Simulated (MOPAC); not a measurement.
# CH5BrOSiZn (SMILES O[CH2][Zn][SiH2]Br), step by step

We compute a geometry optimisation (singlet CH5BrOSiZn, AM1), then a structure relaxation (singlet CH5BrOSiZn, AM1), then a calculation of the kind “saddle” (singlet CH5BrOSiZn, AM1), then a saddle-point search (singlet CH5BrOSiZn, AM1), then vibrational wavenumbers (singlet CH5BrOSiZn, AM1), then a reaction path (singlet CH5BrOSiZn, AM1) of CH5BrOSiZn. 

The calculation is run with MOPAC 23.2.5.

5 further runs of the same task are left out: 3 that didn't finish, 2 set aside as unsound or not needed.

## (1) Starting point

CH5BrOSiZn has 10 atoms, charge 0, and is taken as a singlet. SMILES: `O[CH2][Zn][SiH2]Br`. The shape comes from a force field and isn't a relaxed structure. This is one conformer, not always the lowest. The run starts from this shape.

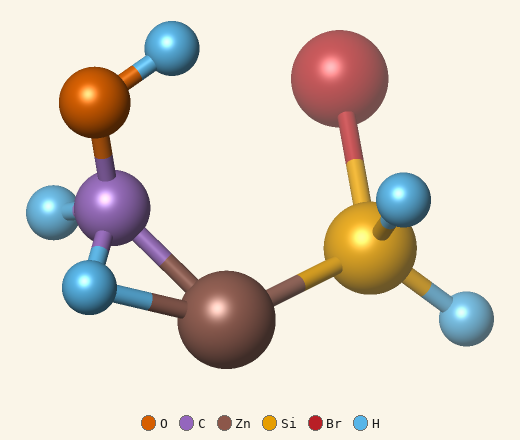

The structure, seen from a chosen angle (oxygen orange, carbon purple, zinc brown, silicon amber, bromine red, hydrogen blue).

## (2) A geometry optimisation at AM1 (run 1)

The input, job.mop:

```
AM1 CYCLES=200 GNORM=0.2 AUX(PRECISION=9) THREADS=1
job CH5BrOSiZn

O -0.961000 1 -1.254700 1 1.510300 1
C -0.050100 1 -1.302700 1 0.493400 1
Zn 1.326900 1 -0.315700 1 0.063200 1
Si 0.533200 1 1.358300 1 -0.965500 1
Br -1.663600 1 1.370100 1 -1.735800 1
H -1.443500 1 -0.315700 1 1.349900 1
H 0.921000 1 -1.704900 1 0.922700 1
H -0.371600 1 -1.955000 1 -0.317100 1
H 1.297400 1 2.230400 1 -1.766200 1
H 0.494400 1 1.838600 1 0.447900 1
```

Run with:

```console
mopac job.mop
```

job.out:

```text
MOPAC v23.2.5
AM1 CALCULATION RESULTS
[...]
 *  GNORM      - EXIT WHEN GRADIENT NORM DROPS BELOW 0.200
[...]
           Empirical Formula: C H5 O Zn Si Br  =    10 atoms
      MOLECULAR POINT GROUP   :   C1
[...]
 CYCLE:     1 TIME:   0.004 TIME LEFT:  2.00D  GRAD.:   192.146 HEAT:  30.77308
[...]
 CYCLE:   169 TIME:   0.004 TIME LEFT:  2.00D  GRAD.:     0.192 HEAT: -37.70604
[...]
     SCF FIELD WAS ACHIEVED
[...]
          FINAL HEAT OF FORMATION =        -37.70604 KCAL/MOL =    -157.76208 KJ/MOL
          COSMO AREA              =        156.43 SQUARE ANGSTROMS
          COSMO VOLUME            =        146.25 CUBIC ANGSTROMS
          GRADIENT NORM           =          0.19227          =       0.06080 PER ATOM
          IONIZATION POTENTIAL    =          9.240778 EV
          HOMO LUMO ENERGIES (EV) =         -9.241 -1.483
          NO. OF FILLED LEVELS    =         14
          MOLECULAR WEIGHT        =        206.4194         POINT GROUP:  C1
[...]
                             CARTESIAN COORDINATES
   1    O       -0.936608451    -2.155222511     1.589152957
   2    C        0.222549117    -1.542871517     1.065578375
   3   Zn        0.222725118     0.051704360    -0.077014592
   4   Si        0.962718714     1.925608761    -1.355879835
   5   Br       -1.288544822     1.327837280    -1.567320750
   6    H       -1.425630128    -2.529979780     0.846660052
   7    H        0.790294418    -1.186521771     1.971469202
   8    H        0.841193720    -2.284313358     0.488248956
   9    H        1.754767223     1.719307474    -2.568586848
  10    H        1.185008864     3.214396984    -0.700053093
           Empirical Formula: C H5 O Zn Si Br  =    10 atoms
[...]
              NET ATOMIC CHARGES AND DIPOLE CONTRIBUTIONS
  ATOM NO.   TYPE          CHARGE      No. of ELECS.   s-Pop       p-Pop
    1          O          -0.291118        6.2911     1.86936     4.42176
    2          C          -0.239358        4.2394     1.25508     2.98428
    3         Zn           0.465064        1.5349     0.81922     0.71572
    4         Si          -0.007889        4.0079     0.93864     3.06925
    5         Br          -0.159227        7.1592     1.93787     5.22136
    6          H           0.192894        0.8071     0.80711
    7          H           0.110465        0.8895     0.88953
    8          H           0.065678        0.9343     0.93432
    9          H          -0.068954        1.0690     1.06895
   10          H          -0.067555        1.0676     1.06756
 DIPOLE           X         Y         Z       TOTAL
 POINT-CHG.     0.898    -1.492     0.693     1.875
 HYBRID        -0.365     1.082    -1.579     1.949
 SUM            0.533    -0.411    -0.886     1.112
[...]
 * JOB ENDED NORMALLY *
[...]
```

It took 0.55 s on 1 thread of Arm Neoverse N1, shared host.

Step by step:

```tsv
step	energy from the first frame kept (eV)	largest force (eV/Å)
0	0.0000	4.6153
7	-2.1902	1.0396
14	-2.4781	0.2545
21	-2.6591	0.6988
28	-2.8446	0.1812
35	-2.8912	0.1976
42	-2.9377	0.1033
49	-2.9429	0.0516
56	-2.9438	0.0148
63	-2.9442	0.0169
70	-2.9445	0.0134
77	-2.9450	0.1170
84	-2.9470	0.0325
91	-2.9525	0.2170
98	-2.9578	0.1140
105	-2.9622	0.1151
112	-2.9640	0.0258
119	-2.9639	0.0715
126	-2.9656	0.0650
133	-2.9680	0.0117
140	-2.9688	0.0233
147	-2.9688	0.0867
154	-2.9693	0.0151
161	-2.9694	0.0106
168	-2.9695	0.0051
```

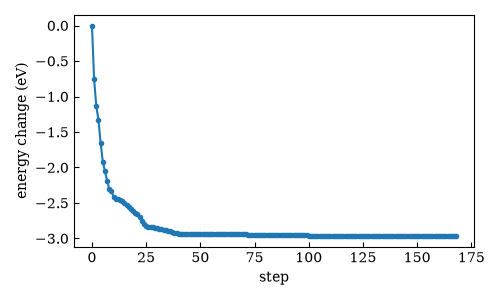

Energy along the run.

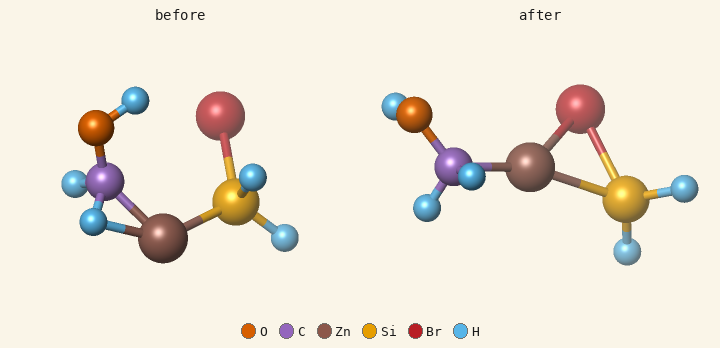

Before and after, at one scale.

After the run. Bond lengths: O1–C2 1.412 Å, C2–Zn3 1.962 Å, Zn3–Si4 2.386 Å, Zn3–Br5 2.477 Å, Si4–Br5 2.339 Å, O1–H6 0.965 Å, C2–H7 1.127 Å, C2–H8 1.125 Å, Si4–H9 1.463 Å, Si4–H10 1.463 Å. Some angles: O1–C2–Zn3 124.7°, C2–Zn3–Si4 161.9°, C2–Zn3–Br5 140.3°, Si4–Zn3–Br5 57.5°, Zn3–Si4–Br5 63.2°, Zn3–Br5–Si4 59.3°, O1–C2–H7 104.6°, O1–C2–H8 110.9°, Zn3–C2–H7 102.2°, Zn3–C2–H8 103.7°.

## (3) Base: a geometry optimisation at AM1 (run 2)

The input, run.mop:

```
AM1 GNORM=0.2 CHARGE=0 CYCLES=200 AUX(PRECISION=9) THREADS=1
optimise of CH5BrOSiZn

O     -0.961000 1    -1.254700 1     1.510300 1
C     -0.050100 1    -1.302700 1     0.493400 1
Zn     1.326900 1    -0.315700 1     0.063200 1
Si     0.533200 1     1.358300 1    -0.965500 1
Br    -1.663600 1     1.370100 1    -1.735800 1
H     -1.443500 1    -0.315700 1     1.349900 1
H      0.921000 1    -1.704900 1     0.922700 1
H     -0.371600 1    -1.955000 1    -0.317100 1
H     -1.870263 1     1.991558 1    -2.564873 1
H      0.494400 1     1.838600 1     0.447900 1
```

Run with:

```console
mopac run.mop
```

run.out:

```text
MOPAC v23.2.5
AM1 CALCULATION RESULTS
[...]
 *  GNORM      - EXIT WHEN GRADIENT NORM DROPS BELOW 0.200
[...]
           Empirical Formula: C H5 O Zn Si Br  =    10 atoms
      MOLECULAR POINT GROUP   :   C1
[...]
 CYCLE:     1 TIME:   0.004 TIME LEFT:  2.00D  GRAD.:   572.745 HEAT:  140.3464
[...]
 CYCLE:    81 TIME:   0.004 TIME LEFT:  2.00D  GRAD.:     0.191 HEAT:  9.230533
[...]
     SCF FIELD WAS ACHIEVED
[...]
          FINAL HEAT OF FORMATION =          9.23053 KCAL/MOL =      38.62054 KJ/MOL
          COSMO AREA              =        157.08 SQUARE ANGSTROMS
          COSMO VOLUME            =        140.68 CUBIC ANGSTROMS
          GRADIENT NORM           =          0.19071          =       0.06031 PER ATOM
          IONIZATION POTENTIAL    =          8.223883 EV
          HOMO LUMO ENERGIES (EV) =         -8.224 -1.349
          NO. OF FILLED LEVELS    =         14
          MOLECULAR WEIGHT        =        206.4194         POINT GROUP:  C1
[...]
                             CARTESIAN COORDINATES
   1    O        0.392760459    -2.205637788     2.586735156
   2    C        0.638725124    -1.941778304     1.217092793
   3   Zn       -0.072750573    -0.436775859     0.172322538
   4   Si       -0.259952862     1.311354511    -1.091831313
   5   Br       -1.276901080     2.521936568    -2.586026740
   6    H       -0.562592157    -2.277037614     2.693703412
   7    H        1.750086476    -1.759423058     1.163325213
   8    H        0.384542786    -2.851813692     0.604508224
   9    H       -0.546523713     2.091410412    -3.774910952
  10    H        0.949584297     1.613553322    -0.276849524
           Empirical Formula: C H5 O Zn Si Br  =    10 atoms
[...]
              NET ATOMIC CHARGES AND DIPOLE CONTRIBUTIONS
  ATOM NO.   TYPE          CHARGE      No. of ELECS.   s-Pop       p-Pop
    1          O          -0.300802        6.3008     1.87015     4.43065
    2          C          -0.276137        4.2761     1.25931     3.01682
    3         Zn           0.507779        1.4922     0.81111     0.68111
    4         Si          -0.758337        4.7583     0.71972     4.03861
    5         Br           0.316510        6.6835     1.92289     4.76060
    6          H           0.184750        0.8153     0.81525
    7          H           0.096345        0.9037     0.90365
    8          H           0.051392        0.9486     0.94861
    9          H           0.122456        0.8775     0.87754
   10          H           0.056042        0.9440     0.94396
 DIPOLE           X         Y         Z       TOTAL
 POINT-CHG.    -2.247     1.880    -4.103     5.041
 HYBRID         0.022     0.665    -1.144     1.324
 SUM           -2.225     2.545    -5.247     6.242
[...]
 * JOB ENDED NORMALLY *
[...]
```

It took 0.28 s on 1 thread of Arm Neoverse N1, shared host.

The path in brief:

```tsv
step	energy from the first frame kept (eV)	largest force (eV/Å)
0	0.0000	16.6193
4	-4.1110	1.6126
8	-4.7019	1.3146
12	-4.8757	0.4130
16	-4.9869	0.4930
20	-5.1256	0.7223
24	-5.3291	0.8028
28	-5.4146	0.2997
32	-5.5590	0.3604
36	-5.5935	0.1980
40	-5.6376	0.4798
44	-5.6704	0.2322
48	-5.6767	0.0663
52	-5.6795	0.1040
56	-5.6834	0.0525
60	-5.6838	0.0215
64	-5.6850	0.0456
68	-5.6853	0.0186
72	-5.6850	0.1180
76	-5.6856	0.0460
80	-5.6857	0.0042
```

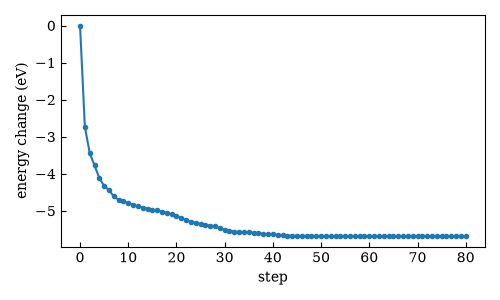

Energy along the run.

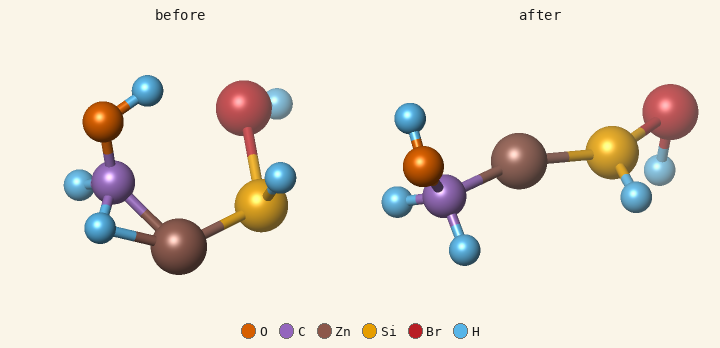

Before and after, at one scale.

After the run. Bond lengths: O1–C2 1.416 Å, C2–Zn3 1.965 Å, Zn3–Si4 2.165 Å, Si4–Br5 2.175 Å, O1–H6 0.964 Å, C2–H7 1.128 Å, C2–H8 1.126 Å, Br5–H9 1.460 Å, Si4–H10 1.489 Å. Some angles: O1–C2–Zn3 126.4°, C2–Zn3–Si4 163.7°, Zn3–Si4–Br5 153.0°, O1–C2–H7 104.3°, O1–C2–H8 109.7°, Zn3–C2–H7 102.0°, Zn3–C2–H8 104.4°, C2–O1–H6 107.1°, Zn3–Si4–H10 76.9°, Br5–Si4–H10 130.0°.

## (4) A calculation of the kind “saddle” at AM1 (run 3)

The input, input.mop:

```
CHARGE=0 SADDLE XYZ AM1 AUX(PRECISION=9) THREADS=1
job CH5BrOSiZn

O     -0.936608    -2.155223     1.589153
C      0.222549    -1.542872     1.065578
Zn     0.222725     0.051704    -0.077015
Si     0.962719     1.925609    -1.355880
Br    -1.288545     1.327837    -1.567321
H     -1.425630    -2.529980     0.846660
H      0.790294    -1.186522     1.971469
H      0.841194    -2.284313     0.488249
H      1.754767     1.719307    -2.568587
H      1.185009     3.214397    -0.700053

O      0.392760    -2.205638     2.586735
C      0.638725    -1.941778     1.217093
Zn    -0.072751    -0.436776     0.172323
Si    -0.259953     1.311355    -1.091831
Br    -1.276901     2.521937    -2.586027
H     -0.562592    -2.277038     2.693703
H      1.750086    -1.759423     1.163325
H      0.384543    -2.851814     0.604508
H     -0.546524     2.091410    -3.774911
H      0.949584     1.613553    -0.276850
```

Run with:

```console
mopac input.mop
```

input.out:

```text
MOPAC v23.2.5
AM1 CALCULATION RESULTS
[...]
           Empirical Formula: C H5 O Zn Si Br  =    10 atoms
      MOLECULAR POINT GROUP   :   C1
[...]
 GRADIENT NORM       0.192031
[...]
 GRADIENT NORM       1.949569
[...]
 GRADIENT NORM      16.073094
[...]
     SCF FIELD WAS ACHIEVED
[...]
          FINAL HEAT OF FORMATION =         20.21964 KCAL/MOL =      84.59898 KJ/MOL
          COSMO AREA              =        157.13 SQUARE ANGSTROMS
          COSMO VOLUME            =        141.49 CUBIC ANGSTROMS
          GRADIENT NORM           =          9.39282          =       2.97027 PER ATOM
          IONIZATION POTENTIAL    =          8.302362 EV
          HOMO LUMO ENERGIES (EV) =         -8.302 -1.479
          NO. OF FILLED LEVELS    =         14
          MOLECULAR WEIGHT        =        206.4194         POINT GROUP:  C1
[...]
                             CARTESIAN COORDINATES
   1    O        0.338195605    -2.198116518     2.497381193
   2    C        0.577433349    -1.977044686     1.115304525
   3   Zn       -0.138522803    -0.506724533     0.024599017
   4   Si       -0.301860214     1.267399752    -1.239234848
   5   Br       -1.446796752     2.595766794    -2.643633685
   6    H       -0.612815502    -2.314807819     2.606948125
   7    H        1.687639436    -1.785393583     1.059998527
   8    H        0.327837437    -2.906523575     0.537039222
   9    H       -0.364154314     1.645682246    -3.256439107
  10    H        0.974477553     1.574958686    -0.556295345
           Empirical Formula: C H5 O Zn Si Br  =    10 atoms
[...]
              NET ATOMIC CHARGES AND DIPOLE CONTRIBUTIONS
  ATOM NO.   TYPE          CHARGE      No. of ELECS.   s-Pop       p-Pop
    1          O          -0.300227        6.3002     1.87092     4.42931
    2          C          -0.273754        4.2738     1.25901     3.01475
    3         Zn           0.500355        1.4996     0.82704     0.67260
    4         Si          -0.752529        4.7525     0.78073     3.97180
    5         Br           0.108904        6.8911     1.94663     4.94447
    6          H           0.185261        0.8147     0.81474
    7          H           0.097728        0.9023     0.90227
    8          H           0.052455        0.9475     0.94754
    9          H           0.336556        0.6634     0.66344
   10          H           0.045250        0.9547     0.95475
 DIPOLE           X         Y         Z       TOTAL
 POINT-CHG.    -1.293     0.701    -4.345     4.587
 HYBRID        -0.575     0.971     0.203     1.146
 SUM           -1.868     1.671    -4.142     4.841
[...]
 * JOB ENDED NORMALLY *
[...]
```

It took 3.6 s on 1 thread of Arm Neoverse N1, shared host.

[end of part 1 of 2]
